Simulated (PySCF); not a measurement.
**C$_{2}$H$_{3}$N$_{3}$Si: one change and its effect**

System: C$_{2}$H$_{3}$N$_{3}$Si, SMILES N#C[SiH](N)C#N.
Method of the first run: TDDFT PBE0/aug-cc-pVDZ, vertical, gas phase, core orbitals frozen in the response (PySCF 2.14.0).

The geometry comes from this level: PBE0-D3(BJ)/def2-SVP. Text and figures count atoms from 1; the logs count them from 0 in places.

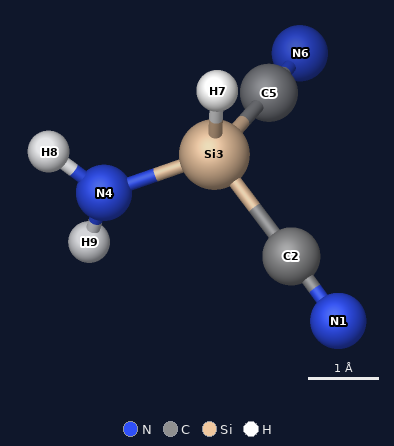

The structure as given in the input (ball-and-stick view, seen at a tilt; atoms are numbered from 1 in the order of the input).

## Input file, the first run
```
{"job": {"kind": "uv", "xc": "PBE0", "basis": "aug-cc-pVDZ"}, "charge": 0, "multiplicity": 1}
N      2.943762    -0.085980    -0.329453
C      1.825375    -0.032088    -0.029517
Si     0.033753     0.019811     0.444115
N     -0.771362    -1.273507    -0.310315
C     -0.517164     1.715312    -0.098143
N     -0.904654     2.753010    -0.441662
H     -0.126150    -0.055142     1.913522
H     -1.624659    -1.653348     0.082437
H     -0.699030    -1.445517    -1.307004
```

The first line tells a small driver script what to run in PySCF; the rest is the geometry in Å.

Command:
```bash
OMP_NUM_THREADS=1 python <driver script> task.json out
```

Hardware: 1 CPU thread, shared host.

## Output (the first run)
```
coarse grid: 8848 points
cycle   1  E = -531.2974437947  dE =  6.346e-01  |g| = 5.665e-01  |ddm| = 7.381e+00
cycle   2  E = -531.0197245238  dE =  2.777e-01  |g| = 1.239e+00  |ddm| = 2.409e+00
cycle   3  E = -531.3703176220  dE = -3.506e-01  |g| = 1.909e-01  |ddm| = 1.625e+00
cycle   4  E = -531.3774934699  dE = -7.176e-03  |g| = 5.913e-02  |ddm| = 3.220e-01
cycle   5  E = -531.3782556036  dE = -7.621e-04  |g| = 1.337e-02  |ddm| = 1.007e-01
cycle   6  E = -531.3783023511  dE = -4.675e-05  |g| = 1.805e-03  |ddm| = 2.882e-02
cycle   7  E = -531.3783025018  dE = -1.507e-07  |g| = 1.755e-03  |ddm| = 4.340e-03
final grid: 83440 points
cycle   8  E = -531.3951409858  dE = -1.219e-05  |g| = 7.136e-03  |ddm| = 8.922e-02
cycle   9  E = -531.3951176225  dE =  2.336e-05  |g| = 1.263e-02  |ddm| = 2.603e-02
cycle  10  E = -531.3951511449  dE = -3.352e-05  |g| = 2.707e-03  |ddm| = 1.728e-02
cycle  11  E = -531.3951527729  dE = -1.628e-06  |g| = 4.426e-04  |ddm| = 3.816e-03
cycle  12  E = -531.3951528150  dE = -4.215e-08  |g| = 1.578e-04  |ddm| = 8.264e-04
cycle  13  E = -531.3951528179  dE = -2.861e-09  |g| = 1.131e-04  |ddm| = 3.019e-04
cycle  14  E = -531.3951528208  dE = -2.888e-09  |g| = 1.077e-05  |ddm| = 1.457e-04
cycle  15  E = -531.3951528208  dE = -3.013e-11  |g| = 2.204e-06  |ddm| = 3.174e-05
converged SCF energy = -531.3951528208

Static polarisability (au): isotropic 63.411, principal 50.739 64.867 74.626

Singlet excitations
state   eV       nm        f      main configurations
  1   5.8369    212.4   0.03294   H->L 0.98
  2   6.3262    196.0   0.00194   H->L+1 0.94
  3   6.6643    186.0   0.00041   H-1->L 0.76
  4   6.7666    183.2   0.00385   H-2->L 0.56, H-4->L 0.11, H-2->L+1 0.10
  5   7.0364    176.2   0.00229   H->L+2 0.43, H-4->L+1 0.11, H-2->L 0.10
  6   7.0662    175.5   0.00171   H-3->L 0.46, H-1->L+1 0.25, H->L+2 0.10
  7   7.1477    173.5   0.00290   H-3->L+1 0.38, H-2->L+1 0.18
  8   7.2284    171.5   0.00298   H-4->L 0.28, H-3->L+1 0.23, H-2->L+1 0.21
  9   7.2975    169.9   0.01220   H->L+2 0.23, H->L+3 0.23, H-4->L+1 0.21
 10   7.3681    168.3   0.01673   H->L+3 0.68, H->L+2 0.12

Triplet excitations (Tamm-Dancoff, eV): 5.3549 5.6137 5.6697 5.9694
```

The input of the second run differs as follows (lines with − go, lines with + come):
```diff
-"basis": "aug-cc-pVDZ"
+"basis": "def2-TZVPD"
```

Predict how the results change.

The total energy of the second run is 50.9 kcal/mol lower, which measures the change of settings and not a stability. The HOMO goes from −8.93 to −8.99 eV. The LUMO goes from −1.76 to −1.82 eV. The number of SCF iterations is the same. The basis functions go from 169 to 255.

## Output (the second run)
```
coarse grid: 8848 points
cycle   1  E = -531.4046912505  dE =  5.880e-01  |g| = 5.968e-01  |ddm| = 2.762e+00
cycle   2  E = -531.1232655478  dE =  2.814e-01  |g| = 1.271e+00  |ddm| = 1.343e+00
cycle   3  E = -531.4780534576  dE = -3.548e-01  |g| = 2.195e-01  |ddm| = 8.082e-01
cycle   4  E = -531.4869299405  dE = -8.876e-03  |g| = 6.973e-02  |ddm| = 1.394e-01
cycle   5  E = -531.4879179787  dE = -9.880e-04  |g| = 1.695e-02  |ddm| = 5.427e-02
cycle   6  E = -531.4879827914  dE = -6.481e-05  |g| = 2.123e-03  |ddm| = 1.219e-02
cycle   7  E = -531.4879830987  dE = -3.073e-07  |g| = 1.903e-03  |ddm| = 2.333e-03
final grid: 83440 points
cycle   8  E = -531.4762600382  dE = -2.543e-05  |g| = 7.746e-03  |ddm| = 6.301e-02
cycle   9  E = -531.4762313531  dE =  2.869e-05  |g| = 1.397e-02  |ddm| = 1.244e-02
cycle  10  E = -531.4762704451  dE = -3.909e-05  |g| = 2.950e-03  |ddm| = 8.370e-03
cycle  11  E = -531.4762722538  dE = -1.809e-06  |g| = 5.360e-04  |ddm| = 1.697e-03
cycle  12  E = -531.4762723034  dE = -4.955e-08  |g| = 2.459e-04  |ddm| = 4.213e-04
cycle  13  E = -531.4762723126  dE = -9.200e-09  |g| = 1.391e-04  |ddm| = 2.050e-04
cycle  14  E = -531.4762723168  dE = -4.235e-09  |g| = 1.229e-05  |ddm| = 7.113e-05
cycle  15  E = -531.4762723169  dE = -3.740e-11  |g| = 2.754e-06  |ddm| = 1.353e-05
converged SCF energy = -531.4762723169

Static polarisability (au): isotropic 63.293, principal 50.840 64.627 74.411

Singlet excitations
state   eV       nm        f      main configurations
  1   5.8298    212.7   0.03152   H->L 0.98
  2   6.2895    197.1   0.00200   H->L+1 0.94
  3   6.6037    187.7   0.00046   H-1->L 0.76
  4   6.7048    184.9   0.00356   H-2->L 0.58, H-4->L 0.10, H-2->L+1 0.09
  5   6.9802    177.6   0.00070   H-3->L 0.30, H-1->L+1 0.23, H->L+2 0.15
  6   7.0002    177.1   0.00287   H->L+2 0.29, H-3->L 0.23, H-4->L+1 0.14
  7   7.0787    175.2   0.00235   H-3->L+1 0.41, H-2->L+1 0.16, H-1->L+1 0.09
  8   7.1556    173.3   0.00246   H-4->L 0.27, H-2->L+1 0.24, H-3->L+1 0.21
  9   7.2676    170.6   0.01415   H->L+2 0.42, H-4->L+1 0.22
 10   7.5624    163.9   0.02063   H->L+3 0.48, H-5->L 0.38

Triplet excitations (Tamm-Dancoff, eV): 5.3358 5.5664 5.6396 5.9064
```

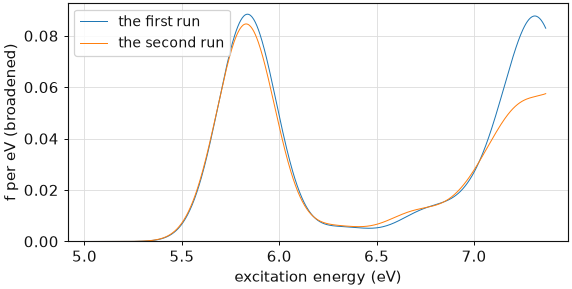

Absorption of the two runs from their computed states, each broadened by a Gaussian of 0.35 eV full width; the range ends where the shorter list of states ends.

## The two runs side by side

| quantity | the first run | the second run |
| --- | --- | --- |
| outcome | converged | converged |
| total energy (hartree) | −531.395153 | −531.476272 |
| HOMO (eV) | −8.93 | −8.99 |
| LUMO (eV) | −1.76 | −1.82 |
| dipole moment (D) | 4.84 | 4.82 |
| lowest excitation (eV) | 5.84 | 5.83 |
| SCF iterations | 15 | 15 |
| strongest computed line (eV) | 5.84 | 5.83 |
| basis functions | 169 | 255 |
| wall time (shared host) | 12 s | 20 s |

Hardware for the timed runs behind this: one thread of Intel Xeon 6975P-C. The machines were shared with other jobs.
